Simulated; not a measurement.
# Single-point calculation of Al3GaAs4

System: Al3GaAs4 (I-42m, 8 atoms in the cell).
Method: DFT, r2SCAN, plane waves, PAW, no spin polarisation.

The structure was built on a prototype by a generator; it need not be a known phase. The geometry comes from this level: r2SCAN. It belongs to a series of runs on one base structure; here: volume -6%. Figures and captions count atoms from 1; the log counts them from 0 in places.

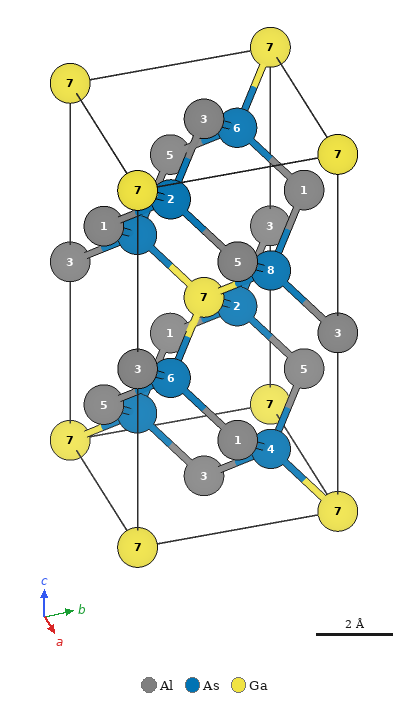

*The structure (ball-and-stick view of the cell 2 times as large as that of the calculation, set on its symmetry axes, seen at an oblique angle; atoms are numbered from 1 in the order of the input). An atom can appear more than once, as a periodic image.*

## Results in brief

```tsv
quantity	value
outcome	converged
space group (tolerance 0.01 Å)	I-42m (121)
electrons treated	82
free energy	−24874.2950 eV
Fermi energy	7.223 eV
gap on the k-point mesh	1.71 eV
pressure	5.30 GPa
largest force (length of the vector)	0.013 eV/Å
hardware	2 threads of Arm Neoverse V2, 24 GiB of memory available, shared host
wall time	24 s (CPU time 48 s)
peak memory	0.98 GiB
```

## Remarks

The cell is under a pressure of 5.3 GPa at this level, so it is not at its equilibrium volume.

## Input
```yaml
crystal:
  lattice:
    - [-2.7800678609, 2.7800678609, 5.5601718401]
    - [2.7800678609, -2.7800678609, 5.5601718401]
    - [2.7800678609, 2.7800678609, -5.5601718401]
  atoms:
    - { symbol: Al, position: [0.75, 0.25, 0.5] }
    - { symbol: As, position: [0.1249423857, 0.6246537852, 0.0] }
    - { symbol: Al, position: [0.5, 0.5, 0.0] }
    - { symbol: As, position: [0.8750576143, 0.8750576143, 0.4997113995] }
    - { symbol: Al, position: [0.25, 0.75, 0.5] }
    - { symbol: As, position: [0.6246537852, 0.1249423857, 0.0] }
    - { symbol: Ga, position: [0.0, 0.0, 0.0] }
    - { symbol: As, position: [0.3753462148, 0.3753462148, 0.5002886005] }
kpoints:
  mp_grid: { grid: [6, 6, 6] }
hamiltonian:
  xc: r2scan
scf:
  occupations: { method: fixed }
  n_extra_bands: 6
output:
  forces: true
  stress: true
  eigenvalues: true
```

Launch command:
```bash
dft run input.yaml --threads 2 --pin off --max-ram 3686MiB --backend cpu --events-out ev --progress --plain --runs-dir out
```

## Log
```
scf.n_extra_bands = 6 over 41 filled bands (N_el = 82.0): the run solves 47 bands
Engine: dft, aarch64-unknown-linux-gnu
Pseudopotentials: kind: paw
Pseudopotential: Al, paw, valence charge 3, recommended cutoff 500 eV (meta_gga), Al.paw
Pseudopotential: As, paw, valence charge 15, recommended cutoff 500 eV (meta_gga), As.paw
Pseudopotential: Ga, paw, valence charge 13, recommended cutoff 500 eV (meta_gga), Ga.paw
Functional definition: r2SCAN
  parameter k0 = 0.174
  parameter k1 = 0.065
  parameter a1 = 4.9479
  exchange = r2scan_x(k0 = k0, k1 = k1, a1 = a1)
  correlation = r2scan_c
Crystal: 8 atoms, lattice volume = 171.893 Å³
Basis set: ecut = 500 eV, 4341 PW (Γ), exchange–correlation on 200×200×200 points (64 copies of the dense FFT grid, shifted against one another)
Bands: 47, of which v1, the nominal top of the filled ones, is band 41 counted from 1 (40 counted from 0)
Symmetry: 8 space group operations
Space group: I-42m (ITA 121), of the structure as read, at distance tolerance 5.6e-5 Å
k-points: 30 of 216 (time reversal used)
Non-local potential: Al, projectors of the file, l = 0: 2, l = 1: 2, l = 2: 1
Non-local potential: As, projectors of the file, l = 0: 2, l = 1: 2, l = 2: 3, l = 3: 1
Non-local potential: Ga, projectors of the file, l = 0: 2, l = 1: 2, l = 2: 3, l = 3: 1
PAW form: soft (Blöchl's): semilocal exchange-correlation on the pseudo side does not see the compensation charge
PAW frozen core: Al, regenerated for the run's functional (the file was generated under x = pbe(κ = 0.804, μ = 0.2195149727645171), c = pbe(β = 0.06672455060314922))
PAW frozen core: As, regenerated for the run's functional (the file was generated under x = pbe(κ = 0.804, μ = 0.2195149727645171), c = pbe(β = 0.06672455060314922))
PAW frozen core: Ga, regenerated for the run's functional (the file was generated under x = pbe(κ = 0.804, μ = 0.2195149727645171), c = pbe(β = 0.06672455060314922))
PAW one-centre angular grid: Al, 302 points (default); XC on 160 Gauss nodes
PAW one-centre angular grid: As, 590 points (default); XC on 160 Gauss nodes
PAW one-centre angular grid: Ga, 590 points (default); XC on 160 Gauss nodes
Initial density: superposition of atomic densities (neutral atoms: chi_scale 0, normalization atom), corrected by the library's trained network
Initial wavefunctions: pseudopotential atomic-orbital guess
Functional: x = r2scan, c = r2scan; τ floored in thin density (d = 2e-4 eV/Å³)
SCF iter   1: F=—  HF=-24874.209169 eV  |F-HF|=—  |Δ(HF+E_count)|=         —  Δρ=4.87e-3  dr2=3.98e-2  dr2_τ=3.84e-2  ethr=1.77e-3  ⟨swp⟩=4.9  Hψ=4665  notcnv=0  defer=107
preconditioner: auto → Resta (q_TF=auto, 2.412 Å⁻¹)  ε∞=3.6  [insulator: Δε(μ)=1.702 eV  Ē_g=11.327 eV  n_scr=36 (ndim 8)  ℏωp=18.4 eV  f_vac=0.012  ε∞_Penn≈3.6]
SCF iter   2: F=—  HF=-24874.296664 eV  |F-HF|=—  |Δ(HF+E_count)|=   8.75e-2  Δρ=2.11e-3  dr2=1.01e-2  dr2_τ=1.01e-4  ethr=4.85e-5  ⟨swp⟩=3.0  Hψ=3003  notcnv=0  defer=119
SCF iter   3: F=—  HF=-24874.295284 eV  |F-HF|=—  |Δ(HF+E_count)|=   1.38e-3  Δρ=1.40e-3  dr2=3.44e-3  dr2_τ=3.00e-5  ethr=1.23e-5  ⟨swp⟩=2.0  Hψ=2052  notcnv=0  defer=119
SCF iter   4: F=—  HF=-24874.295031 eV  |F-HF|=—  |Δ(HF+E_count)|=   2.53e-4  Δρ=2.91e-4  dr2=1.07e-4  dr2_τ=3.70e-6  ethr=4.19e-6  ⟨swp⟩=2.3  Hψ=2061  notcnv=0  defer=119
SCF iter   5: F=—  HF=-24874.294961 eV  |F-HF|=—  |Δ(HF+E_count)|=   6.96e-5  Δρ=1.32e-4  dr2=2.41e-5  dr2_τ=5.88e-7  ethr=1.31e-7  ⟨swp⟩=2.0  Hψ=2593  notcnv=0  defer=118
SCF iter   6: F=—  HF=-24874.294963 eV  |F-HF|=—  |Δ(HF+E_count)|=   2.01e-6  Δρ=3.72e-5  dr2=2.97e-6  dr2_τ=3.53e-8  ethr=2.94e-8  ⟨swp⟩=2.0  Hψ=1989  notcnv=0  defer=70
SCF iter   7: F=—  HF=-24874.294964 eV  |F-HF|=—  |Δ(HF+E_count)|=   1.22e-6  Δρ=8.36e-6  dr2=1.86e-7  dr2_τ=9.36e-10  ethr=3.63e-9  ⟨swp⟩=2.0  Hψ=1825  notcnv=0  defer=73
SCF iter   8: F=-24874.294965 eV  HF=-24874.294965 eV  |F-HF|=9.13e-10  |Δ(HF+E_count)|=   7.82e-8  Δρ=1.73e-6  dr2=6.84e-9  dr2_τ=7.78e-11  ethr=1.22e-10  ⟨swp⟩=12.9  Hψ=6306  notcnv=0
SCF 1 converged in 8 iterations: F = -24874.294965 eV  dr2 = 6.84e-9
  greatest PAW one-centre occupation: 0.999 electrons in one spin orbital (limit 2), on the As atom at site 7 (counted from 0), in its partial waves of l = 2
SCF converged after 8 iterations
Free energy (F): -24874.294965 eV
Harris-Foulkes:  -24874.294965 eV  (|F-HF|=9.13e-10)
Internal energy: -24874.294965 eV  (E = F + TS)
E sigma→0 (E₀):  -24874.294965 eV
Fermi energy:    7.223406 eV
--- Per-component energies (eV) ---
  E_band       = -1126.960551
  E_kinetic    = 606.551898
  E_local      = -10497.309411  (includes V_loc(G=0)·N_el)
  E_nonlocal   = -2222.730873
  E_hartree    = 5507.737690
  E_xc         = -473.879762
  E_vxc        = -495.800869  (∫ρ·V_xc dr)
  E_paw        = -10815.768652  (= ΣΔE_a)
  E_vpaw       = 442.626574  (= ΣTr[D̂ρ^β])
  E_aug_tail   = -0.000065  (compensation charges beyond the density's cutoff)
  E_vtau       = 24.228238  (kinetic-family band-sum trace: ∫τ·v_τ [+ j·A + Jᵃ·Aᵃ] dr)
  E_ewald      = -6972.232765
  E_core_change = -6.663025  (= ΣΔE_core)
  E_smearing   = -0.000000  (= −TS)
  E_closure    = -0.000000  (closes the sum)
  Σ components = -24874.294965   (vs F -24874.294965, Δ=0.00e0)
--- Forces (eV/Å), atoms counted from 1 ---
  atom   1  Al     0.00000000     0.00000000    -0.00000000
  atom   2  As     0.00708054    -0.00708054     0.00817779
  atom   3  Al     0.00000000     0.00000000     0.00000000
  atom   4  As     0.00708054     0.00708054    -0.00817779
  atom   5  Al     0.00000000    -0.00000000    -0.00000000
  atom   6  As    -0.00708054     0.00708054     0.00817779
  atom   7  Ga     0.00000000     0.00000000    -0.00000000
  atom   8  As    -0.00708054    -0.00708054    -0.00817779
  max |Σ_I F_I| component: 1.39e-17 eV/Å
--- Stress (GPa, compression-positive) ---
        5.297663       0.000000       0.000000
        0.000000       5.297663      -0.000000
        0.000000      -0.000000       5.295162
  P = ⅓ Tr σ = 5.2968 GPa (52.968 kbar)
--- Band table (eV; the first three rows and the last of 30) ---
  k-point 0: bands = ["-27.9625", "-27.9617", "-27.9607", "-27.9607", "-27.9496", "-27.9491", "-27.9480", "-27.9480", "-27.9479", "-27.9478", "-27.9469", "-27.9469", "-27.9284", "-27.9281", "-27.9278", "-27.9278", "-27.9276", "-27.9269", "-27.9265", "-27.9265", "-7.7571", "-7.7571", "-7.7556", "-7.6543", "-7.6540", "-5.6543", "-3.2488", "-3.2024", "-3.2024", "0.7597", "1.5664", "1.7751", "3.5972", "3.7011", "4.0155", "4.0155", "4.7144", "4.7144", "7.2131", "7.2234", "7.2234", "8.9465", "9.5262", "10.1430", "11.8531", "11.8531", "11.8571"]
  k-point 1: bands = ["-27.9623", "-27.9616", "-27.9609", "-27.9608", "-27.9494", "-27.9488", "-27.9482", "-27.9481", "-27.9479", "-27.9476", "-27.9473", "-27.9469", "-27.9283", "-27.9278", "-27.9278", "-27.9277", "-27.9275", "-27.9269", "-27.9269", "-27.9266", "-7.7590", "-7.7585", "-7.7565", "-7.6537", "-7.6537", "-5.4426", "-3.4405", "-3.3976", "-3.2419", "0.8769", "1.6155", "1.7051", "3.6103", "3.7094", "3.8371", "4.8917", "4.9015", "4.9172", "5.6828", "6.6275", "7.1447", "9.4209", "10.7025", "11.2066", "11.6253", "11.6960", "11.9393"]
  k-point 2: bands = ["-27.9619", "-27.9613", "-27.9612", "-27.9610", "-27.9492", "-27.9487", "-27.9483", "-27.9480", "-27.9480", "-27.9477", "-27.9473", "-27.9470", "-27.9283", "-27.9279", "-27.9278", "-27.9275", "-27.9274", "-27.9272", "-27.9269", "-27.9266", "-7.7617", "-7.7612", "-7.7587", "-7.6531", "-7.6527", "-4.8565", "-3.8264", "-3.7255", "-3.4143", "0.8443", "1.3321", "1.6659", "3.2639", "3.6507", "4.9860", "5.0419", "5.3016", "5.4396", "5.8675", "5.8956", "6.8100", "10.0129", "10.6367", "11.0939", "11.5238", "11.8430", "11.9732"]
  k-point 29: bands = ["-27.9634", "-27.9609", "-27.9606", "-27.9606", "-27.9498", "-27.9493", "-27.9488", "-27.9479", "-27.9479", "-27.9471", "-27.9471", "-27.9464", "-27.9284", "-27.9280", "-27.9280", "-27.9280", "-27.9278", "-27.9266", "-27.9263", "-27.9263", "-7.7601", "-7.7560", "-7.7560", "-7.6546", "-7.6538", "-4.8268", "-4.6402", "-3.2487", "-3.2487", "0.8113", "1.3989", "3.6145", "3.9782", "4.7074", "4.7133", "4.7133", "4.7252", "5.6056", "5.6056", "5.7301", "5.7301", "8.9354", "8.9354", "9.2491", "10.0016", "10.0940", "10.1421"]
```

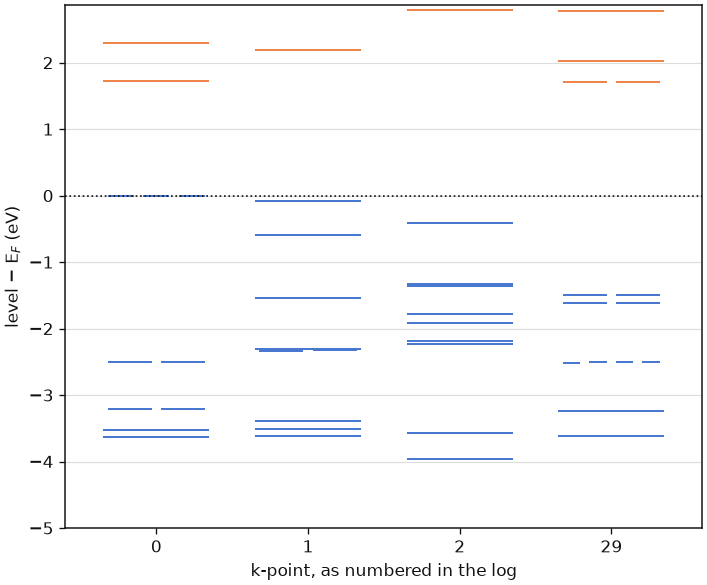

*Kohn–Sham levels near the Fermi level (dotted) at the few k-points that the log prints; levels within 0.02 eV of each other stand side by side.*

Among these points the highest filled and lowest empty levels are 1.71 eV apart, which is the gap on the mesh.
